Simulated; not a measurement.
This input was run:

```
crystal:
  lattice:
    - [0.006589, 3.86067, 0.00867]
    - [3.845256, 0.006589, 0.001775]
    - [1.923775, 1.923137, -4.633506]
  atoms:
    - { symbol: B, position: [0.353585, 0.393598, 0.2458] }
    - { symbol: B, position: [0.598528, 0.616824, 0.768403] }
    - { symbol: Nd, position: [0.98775, 0.037067, 0.998851] }
    - { symbol: Pd, position: [0.774219, 0.268704, 0.481108] }
    - { symbol: Pd, position: [0.256506, 0.747849, 0.491331] }
kpoints:
  mp_grid: { grid: [5, 5, 4], shift: [0.5, 0.5, 0.5] }
magnetization:
  spin_polarized: false
scf:
  occupations: { method: fermi_dirac, width: 0.0465 }
  lower_state_search: "off"
  max_iter: 200
hamiltonian:
  pseudopotentials: { kind: paw }
  xc: pbe
  hubbard: { projectors: atomic, sites: [{ species: Nd, l: f, u_eff: 4.6 }] }
basis:
  ecutwfc: 420
  fft_grid_basis: typed
output:
  forces: true
  stress: true
  eigenvalues: true
  populations: true
  elf: true
  write_potential: true
  volumetric_format: npy
  dos:
    e_range: [-12, 8]
    de: 0.05
    projected: { site_lists: { B: [B], Nd: [Nd], Pd: [Pd] } }
checkpoint:
  read: saved_state
```

What does the calculation give for the electronic structure?

It is a metal. The density of states at the Fermi level is about 4.8 per eV and cell (mean within 0.25 eV), or 0.96 per atom. By projected weight, the states within 0.3 eV of the Fermi level are Nd 4f (40 %), B 2p (25 %), Pd 4d (20 %) and Nd 5d (15 %). Over the range shown, the centre of the Nd 4f weight lies 1.7 eV above the Fermi level, and about 25 % of the shell is filled. The tallest peak in the window is at 3.1 eV; by projected weight it is Nd 4f (90 %).

The open f shell carries no moment in this run, so this isn't likely the ground state. This magnetic state lies 648 meV an atom above the lowest one found. The structure was built from a prototype or by substitution, so it need not be a known phase. The atoms aren't at rest in this cell (largest force 1.8 eV/Å), so the relaxed material can differ. The cell is at 9 GPa in this functional. Spin-orbit coupling is left out, which matters for Nd.

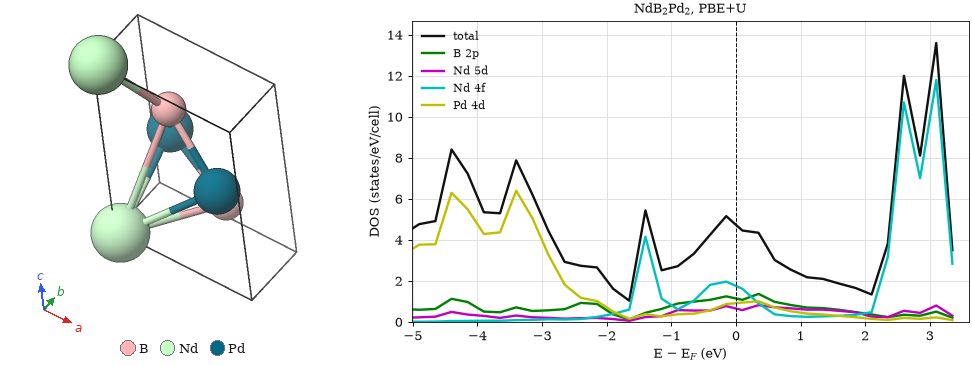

Density of states, beside the structure. Energies are counted from the Fermi level. The partial curves are projected on Löwdin-orthogonalised atomic shells.

Timing: the calculation behind this (5 atoms in its input) took 68 s on one thread (processor not recorded). The program was a development build.
